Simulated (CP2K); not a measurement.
**PBE0/TZV2P-MOLOPT-PBE0-GTH (core potential) run of SnCl2 (SMILES [Cl][Sn][Cl])**

What is the vertical ionisation energy of SnCl2 at PBE0/TZV2P-MOLOPT-PBE0-GTH (core potential)? 

The results are computed with CP2K 2026.2.

2 further runs of the same task are left out: 2 set aside as unsound or not needed.

## 1. Starting point

SnCl2: 3 atoms, total charge 0, spin state singlet. As SMILES, `[Cl][Sn][Cl]`. The coordinates come from a PBE0-D4/def2-TZVP relaxation.

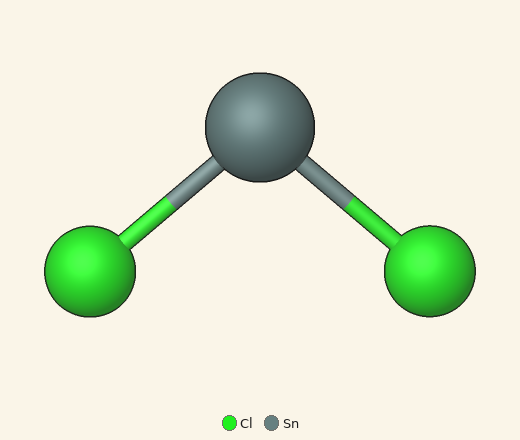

Viewed from a chosen angle; chlorine green, tin teal.

## 2. A single-point energy at PBE0/TZV2P-MOLOPT-PBE0-GTH (core potential)

molecule.inp

```
&GLOBAL
  PROJECT_NAME molecule
  RUN_TYPE ENERGY
  PRINT_LEVEL MEDIUM
&END GLOBAL
&FORCE_EVAL
  METHOD QS
  &DFT
    BASIS_SET_FILE_NAME BASIS_MOLOPT_UZH
    BASIS_SET_FILE_NAME BASIS_ADMM_UZH
    POTENTIAL_FILE_NAME POTENTIAL_UZH
    ! Quickstep
    &QS
      METHOD GPW
      EPS_DEFAULT 1.0E-10
    &END QS
    &MGRID
      CUTOFF 400
      REL_CUTOFF 50
      NGRIDS 4
    &END MGRID
    &POISSON
      PERIODIC NONE
      POISSON_SOLVER MULTIPOLE
    &END POISSON
    ! SCF settings
    &SCF
      SCF_GUESS ATOMIC
      EPS_SCF 1.0E-06
      MAX_SCF 100
      ADDED_MOS 10
      &DIAGONALIZATION
        ALGORITHM STANDARD
      &END DIAGONALIZATION
      &MIXING
        METHOD DIRECT_P_MIXING
        ALPHA 0.4
      &END MIXING
    &END SCF
    ! exchange and correlation
    &XC
      &XC_FUNCTIONAL
        &PBE
          SCALE_X 0.75
          SCALE_C 1.0
        &END PBE
      &END XC_FUNCTIONAL
      ! exact exchange
      &HF
        FRACTION 0.25
        &SCREENING
          EPS_SCHWARZ 1.0E-09
        &END SCREENING
        &MEMORY
          MAX_MEMORY 1050
        &END MEMORY
      &END HF
    &END XC
    &AUXILIARY_DENSITY_MATRIX_METHOD
      ADMM_TYPE ADMMS
      EXCH_CORRECTION_FUNC PBEX
    &END AUXILIARY_DENSITY_MATRIX_METHOD
    ! extra output
    &PRINT
      &MOMENTS
        PERIODIC F
        REFERENCE COM
        MAX_MOMENT 1
      &END MOMENTS
      &MO ON
        ENERGIES T
        OCCUPATION_NUMBERS T
        NDIGITS 6
        &EACH
          QS_SCF 0
        &END EACH
        ADD_LAST NUMERIC
      &END MO
      &HIRSHFELD OFF
      &END HIRSHFELD
    &END PRINT
  &END DFT
  &SUBSYS
    ! box in angstrom
    &CELL
      ABC 9 10 8.1
      PERIODIC NONE
    &END CELL
    &COORD
      Cl     1.154200     1.220700     0.756000
      Sn    -0.796900     0.518900    -0.376600
      Cl    -0.368200    -1.804500    -0.392600
    &END COORD
    &TOPOLOGY
      &CENTER_COORDINATES
      &END CENTER_COORDINATES
    &END TOPOLOGY
    &KIND Cl
      BASIS_SET ORB TZV2P-MOLOPT-PBE0-GTH-q7
      BASIS_SET AUX_FIT admm-tzp-q7
      POTENTIAL GTH-PBE0-q7
    &END KIND
    &KIND Sn
      BASIS_SET ORB TZV2P-MOLOPT-PBE0-GTH-q4
      BASIS_SET AUX_FIT admm-tzp-q4
      POTENTIAL GTH-PBE0-q4
    &END KIND
  &END SUBSYS
&END FORCE_EVAL
```

On the command line:

```sh
$ OMP_NUM_THREADS=1 cp2k.psmp molecule.inp > molecule.out
```

Output:

```text
CP2K| version string:                                       CP2K version 2026.2
[...]
 GLOBAL| Method name                                                        CP2K
[...]
 GLOBAL| Run type                                                         ENERGY
[...]
 DFT| Spin restricted Kohn-Sham (RKS) calculation                            RKS
 DFT| Multiplicity                                                             1
[...]
 DFT| Charge                                                                   0
[...]
 FUNCTIONAL| PBE:
 QS| Method:                                                                 GPW
[...]
 QS| Density cutoff [a.u.]:                                                200.0
[...]
 QS| Relative density cutoff [a.u.]:                                        25.0
[...]
                             - Atoms:                                          3
[...]
                             - Spherical basis functions:                     87
[...]
 Number of electrons:                                                         18
[...]
     1 P_Mix/Diag. 0.40E+00    3.6     2.08650128       -32.4059800555 -3.24E+01
[...]
    16 DIIS/Diag.  0.23E-06    3.3     0.00000026       -33.5379352193 -2.12E-12
  *** SCF run converged in    16 steps ***
[...]
  Overlap energy of the core charge distribution:               0.00000001231824
  Self energy of the core charge distribution:                -74.43094026962331
  Core Hamiltonian energy:                                     16.93798094835867
  Hartree energy:                                              30.77360743485590
  Exchange-correlation energy:                                 -5.26771922981578
  Hartree-Fock Exchange energy:                                -1.55086411540973
  Total energy:                                               -33.53793521931600
[...]
                     Mulliken Population Analysis
 #  Atom  Element  Kind  Atomic population                           Net charge
       1     Cl       1          7.416189                             -0.416189
       2     Sn       2          3.169021                              0.830979
       3     Cl       1          7.414790                             -0.414790
 # Total charge                             18.000000                 -0.000000
[...]
  Dipole moment [Debye]
    X= -0.2552096E+01 Y=  0.1755989E+01 Z= -0.1212840E+01  Total=      3.3268113
 ENERGY| Total FORCE_EVAL ( QS ) energy [hartree]            -33.537935219316005
[...]
```

Run time: 55 s. Hardware: 1 thread of Intel Xeon at 2.70GHz, shared host; peak memory 0.81 GiB.

## 3. The doublet cation at the same level

run.inp

```
&GLOBAL
    PROJECT run
    RUN_TYPE ENERGY
    PRINT_LEVEL MEDIUM
&END GLOBAL
&FORCE_EVAL
    METHOD QS
    &DFT
        BASIS_SET_FILE_NAME BASIS_MOLOPT_UZH
        BASIS_SET_FILE_NAME BASIS_ADMM_UZH
        POTENTIAL_FILE_NAME POTENTIAL_UZH
        CHARGE 1
        MULTIPLICITY 2
        SPIN_POLARIZED T
        &QS
            METHOD GPW
            EPS_DEFAULT 1.0E-10
        &END QS
        &MGRID
            CUTOFF 400
            REL_CUTOFF 50
            NGRIDS 4
        &END MGRID
        &POISSON
            PERIODIC NONE
            POISSON_SOLVER MULTIPOLE
        &END POISSON
        &SCF
            SCF_GUESS ATOMIC
            EPS_SCF 1.0E-06
            MAX_SCF 60
            ADDED_MOS 3
            &DIAGONALIZATION
                ALGORITHM STANDARD
            &END DIAGONALIZATION
            &MIXING
                METHOD DIRECT_P_MIXING
                ALPHA 0.4
            &END MIXING
        &END SCF
        &XC
            &XC_FUNCTIONAL
                &PBE
                    SCALE_X 0.75
                    SCALE_C 1.0
                &END PBE
            &END XC_FUNCTIONAL
            &HF
                FRACTION 0.25
                &SCREENING
                    EPS_SCHWARZ 1.0E-09
                    SCREEN_ON_INITIAL_P F
                &END SCREENING
                &INTERACTION_POTENTIAL
                    POTENTIAL_TYPE COULOMB
                &END INTERACTION_POTENTIAL
                &MEMORY
                    MAX_MEMORY 1050
                &END MEMORY
            &END HF
        &END XC
        &AUXILIARY_DENSITY_MATRIX_METHOD
            ADMM_TYPE ADMMS
            EXCH_CORRECTION_FUNC PBEX
        &END AUXILIARY_DENSITY_MATRIX_METHOD
        &PRINT
            &MOMENTS
                PERIODIC F
                REFERENCE COM
                MAX_MOMENT 1
            &END MOMENTS
            &MO ON
                ENERGIES T
                OCCUPATION_NUMBERS T
                NDIGITS 6
                &EACH
                    QS_SCF 0
                &END EACH
                ADD_LAST NUMERIC
            &END MO
            &HIRSHFELD OFF
            &END HIRSHFELD
        &END PRINT
    &END DFT
    &SUBSYS
        &CELL
            ABC [angstrom] 9 10 8.1
            PERIODIC NONE
        &END CELL
        &COORD
            Cl     5.475550     6.512600     4.624300
            Sn     3.524450     5.810800     3.491700
            Cl     3.953150     3.487400     3.475700
        &END COORD
        &KIND Cl
            BASIS_SET ORB TZV2P-MOLOPT-PBE0-GTH-q7
            BASIS_SET AUX_FIT admm-tzp-q7
            POTENTIAL GTH-PBE0-q7
        &END KIND
        &KIND Sn
            BASIS_SET ORB TZV2P-MOLOPT-PBE0-GTH-q4
            BASIS_SET AUX_FIT admm-tzp-q4
            POTENTIAL GTH-PBE0-q4
        &END KIND
    &END SUBSYS
&END FORCE_EVAL
```

On the command line:

```sh
$ OMP_NUM_THREADS=1 cp2k.psmp -i run.inp -o run.out
```

Output:

```text
CP2K| version string:                                       CP2K version 2026.2
[...]
 GLOBAL| Method name                                                        CP2K
[...]
 GLOBAL| Run type                                                         ENERGY
[...]
 DFT| Spin unrestricted (spin-polarized) Kohn-Sham calculation               UKS
 DFT| Multiplicity                                                             2
[...]
 DFT| Charge                                                                   1
[...]
 FUNCTIONAL| PBE:
 QS| Method:                                                                 GPW
[...]
 QS| Density cutoff [a.u.]:                                                200.0
[...]
 QS| Relative density cutoff [a.u.]:                                        25.0
[...]
                             - Atoms:                                          3
[...]
                             - Spherical basis functions:                     87
[...]
 Number of electrons:                                                          9
[...]
     1 P_Mix/Diag. 0.40E+00    8.5     1.05224712       -32.0214759053 -3.20E+01
[...]
    27 DIIS/Diag.  0.13E-06    8.2     0.00000064       -33.1694541430 -2.35E-12
  *** SCF run converged in    27 steps ***
[...]
  Overlap energy of the core charge distribution:               0.00000001231824
  Self energy of the core charge distribution:                -74.43094026962331
  Core Hamiltonian energy:                                     16.60884461337708
  Hartree energy:                                              31.16260480097953
  Exchange-correlation energy:                                 -5.03461732076203
  Hartree-Fock Exchange energy:                                -1.47534597927218
  Total energy:                                               -33.16945414298267
[...]
  Ideal and single determinant S**2 :                    0.750000       0.763004
[...]
                     Mulliken Population Analysis
 #  Atom  Element  Kind  Atomic population (alpha,beta) Net charge  Spin moment
       1     Cl       1         3.716386     3.400266    -0.116652     0.316120
       2     Sn       2         1.567839     1.207797     1.224365     0.360042
       3     Cl       1         3.715775     3.391937    -0.107712     0.323838
 # Total charge and spin        9.000000     8.000000     1.000000     1.000000
[...]
  Dipole moment [Debye]
    X= -0.2167646E+01 Y=  0.1443883E+01 Z= -0.1039718E+01  Total=      2.8043716
 ENERGY| Total FORCE_EVAL ( QS ) energy [hartree]            -33.169454142982666
[...]
```

It took 4.1 min on 1 thread of Intel Xeon at 2.70GHz, shared host; peak memory 1.1 GiB.

## 4. Outcome

At PBE0/TZV2P-MOLOPT-PBE0-GTH (core potential):

| quantity | value |
| --- | --- |
| singlet SnCl2: total energy | -33.53794 Eh |
| singlet SnCl2: dipole moment | 3.33 D |
| singlet SnCl2: HOMO energy | -7.91 eV |
| singlet SnCl2: LUMO energy | -3.06 eV |
| singlet SnCl2: HOMO–LUMO gap | 4.85 eV |
| doublet cation: total energy | -33.16945 Eh |
| doublet cation: HOMO energy (highest over α and β) | -14.54 eV |
| doublet cation: LUMO energy (lowest over α and β) | -12.10 eV |
| doublet cation: ⟨S²⟩ | 0.763 |
| vertical ionisation energy (to the doublet cation) | 10.027 eV |

Removing an electron at fixed nuclei costs 10.03 eV (231 kcal/mol). −ε(HOMO) before ionisation, 7.91 eV, is 2.12 eV below this ionisation energy.
